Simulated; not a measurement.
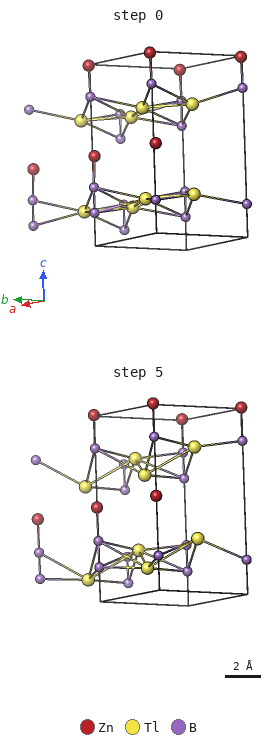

The structure of solid Tl$_{2}$ZnB$_{2}$ (a generated structure, set up in P1) (coarse preliminary run) before (top) and after (bottom) a relaxation, at one scale.

The picture is a ball-and-stick view of the cell of the calculation, reduced to other axes, repeated 2 × 1 × 1 with one cell outlined, seen from a free direction. Lengths and directions refer to the drawn axes.

Level of theory: DFT PBE, scalar-relativistic, plane waves, PAW.

The input:
```yaml
crystal:
  lattice:
    - [5.2549709252, -0.0014599991, -0.1214293797]
    - [-2.6287498589, 4.7754279493, 0.0644377284]
    - [-0.2469804592, 0.0087439108, 10.8300518996]
  atoms:
    - { symbol: Zn, position: [-0.01520462, -0.0010011317, -0.0042092925] }
    - { symbol: Zn, position: [0.0239878535, 0.0174683689, 0.4953339062] }
    - { symbol: Tl, position: [0.3165389486, 0.6524498391, 0.2527511728] }
    - { symbol: Tl, position: [0.3236749026, 0.6750078295, 0.751627101] }
    - { symbol: Tl, position: [0.6754660196, 0.3433513314, 0.2449682026] }
    - { symbol: Tl, position: [0.6729654993, 0.3372162508, 0.7461877694] }
    - { symbol: B, position: [0.0083152449, -0.0048619158, 0.3224973719] }
    - { symbol: B, position: [-0.0036351418, -0.0043317401, 0.8230868349] }
    - { symbol: B, position: [0.0030767612, 0.0009479917, 0.1830441085] }
    - { symbol: B, position: [-0.0051854679, -0.0162468237, 0.6847128251] }
basis:
  ecutwfc: 420
kpoints:
  mp_grid: { grid: [6, 6, 2] }
hamiltonian:
  xc: pbe
scf:
  occupations: { method: gaussian, width: 0.2 }
  lower_state_search: "off"
output:
  forces: true
  stress: true
  eigenvalues: true
relax:
  adjacent_minimum: "off"
  f_tol: 0.025
  max_steps: 60
  cell: { stress_tol: 0.25 }
```

Launched with:
```bash
dft run input.yaml --threads 1 --pin off --max-ram 2560MiB --backend cpu --events-out ev --progress --plain --runs-dir out
```

**What changed between the two?**

The run was cut off at its time limit before the relaxation converged, so the last structure is only a point on the way. The largest moves relative to the cell, 0.85 Å, are those of Tl5 and Tl6. Tl5 goes along [0 1 −3]. By element the largest moves are Tl 0.85 Å, Zn 0.19 Å, B 0.07 Å. The drawn cell changes as follows: a 5.256 → 5.033 Å (−4.3 %), b 5.449 → 5.268 Å (−3.3 %), c 10.833 → 11.095 Å (+2.4 %), α 88.8° → 88.7°, β 87.4° → 86.7°, γ 61.2° → 60.4°; the volume changes by −6.0 %. Some distances before and after: Tl3–Tl5 2.950 → 3.416 Å, Tl4–Tl6 3.000 → 3.353 Å, Tl3–B7 3.247 → 2.911 Å, Tl5–B7 3.224 → 3.548 Å. Among the angles between lasting bonds that change: Tl5–Tl3–Tl5 121.3° → 95.7°, Tl6–Tl4–Tl6 124.2° → 103.4°, Tl5–Tl3–Tl5 121.2° → 101.8°. The space group stays P1 (No. 1). After 5 geometry steps the energy has fallen by 155 meV per atom. The largest force component goes from 2.4 to 0.35 eV/Å. Pressure: 2.00 GPa at the start and −0.97 GPa at the end.

Cost: the PBE cell relaxation behind this (10 atoms in its input) was stopped at its time limit after 9.5 min of wall time on one thread of Intel Xeon at 2.5 GHz (Skylake/Cascade Lake), with a peak memory of 0.75 GiB. The host was shared, so the time is rough. The program was a development build.
